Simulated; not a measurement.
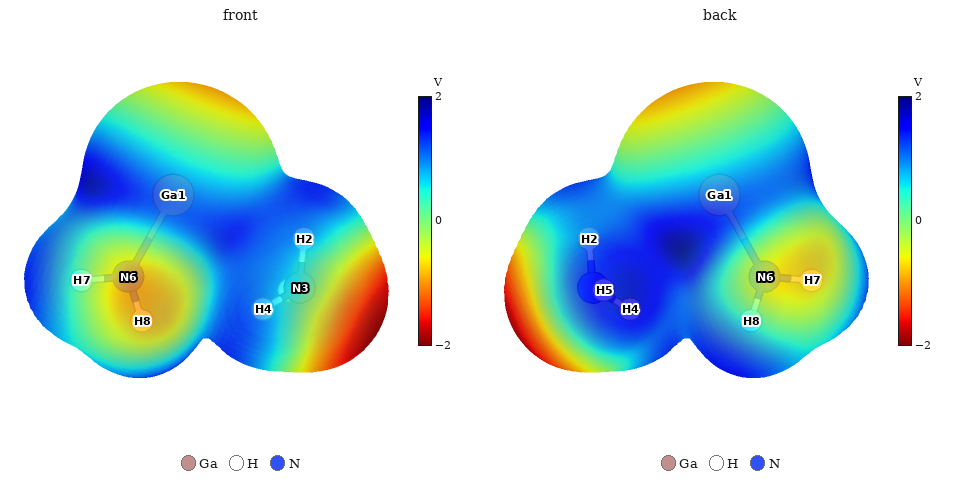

Figure 1: GaH₂N···NH₃. The molecular electrostatic potential painted on the density surface at 0.002 e/bohr³, seen from the front and from behind; red is negative and blue positive.

Not at a stationary point (largest force 1.1 eV/Å).

Method: RHF/def2-SVP.

```xyz
8

Ga   -0.9790    0.1821    1.0333
H     1.7680   -0.1575    1.2185
N     2.0528    0.0226    0.2499
H     1.5213   -0.5649   -0.3659
H     1.8812    0.9871    0.0304
N    -1.2205   -0.1309   -0.7934
H    -2.0674   -0.5185   -1.1727
H    -0.6376    0.1799   -1.5496
```

**Which sites attract a positive test charge, and which a negative one?**

A positive charge is drawn to the negative regions and a negative charge to the positive ones. The most negative region (about −1.9 V) lies over N3, the most positive (about +1.8 V) over Ga1. N3 is a likely acceptor of a hydrogen bond.

The run behind this (8 atoms in its input) took 25 s of wall time on one thread of Intel Xeon Platinum 8488C (Sapphire Rapids), with a peak memory of 0.17 GiB. The host was shared with other jobs. The program was a development build.
